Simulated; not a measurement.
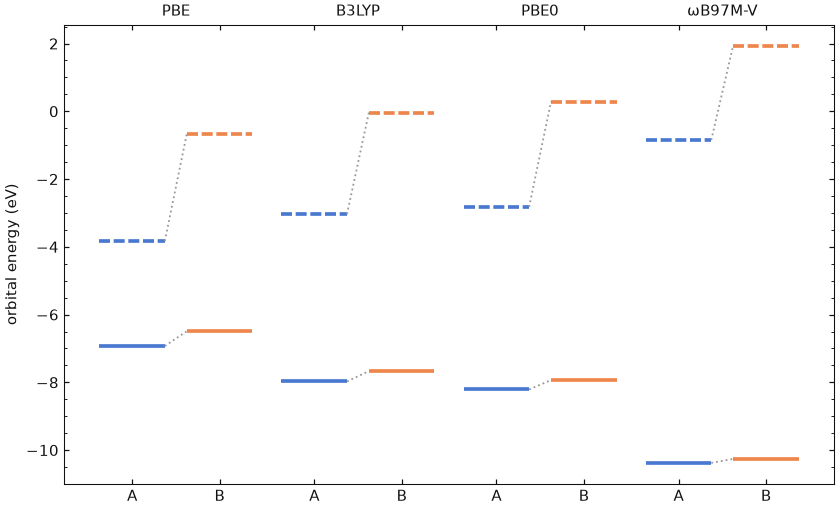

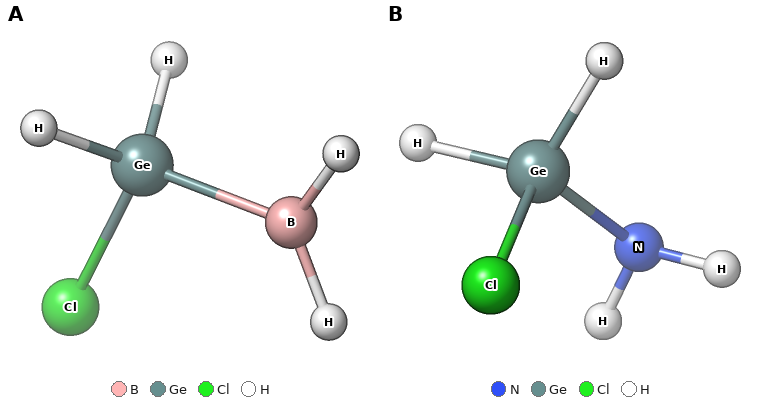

One change: A, BGeH₄Cl (SMILES [BH2][GeH2][Cl]), becomes B, GeNH₄Cl (SMILES [NH2][GeH2][Cl]). BH₂ on Ge is replaced by NH₂. HOMO (solid) and LUMO (dashed) computed in def2-TZVPP at PBE0-D4/def2-TZVP geometries, both minima by their frequencies, gas phase. Empty levels above zero depend strongly on the basis.

> What does the change do to HOMO and LUMO?

PBE: the HOMO rises by 0.43 eV, the LUMO rises by 3.15 eV, and the separation goes from 3.10 to 5.82 eV. B3LYP: the HOMO rises by 0.31 eV, the LUMO rises by 3.00 eV, and the separation goes from 4.94 to 7.63 eV. PBE0: the HOMO rises by 0.28 eV, the LUMO rises by 3.11 eV, and the separation goes from 5.39 to 8.22 eV. ωB97M-V: the HOMO rises by 0.12 eV, the LUMO rises by 2.79 eV, and the separation goes from 9.53 to 12.20 eV.

> Do the functionals agree on the effect?

They agree on the direction for both levels; the HOMO shift lies between 0.12 and 0.43 eV and the LUMO shift between 2.79 and 3.15 eV, while the separations themselves differ by up to 6.4 eV between functionals.
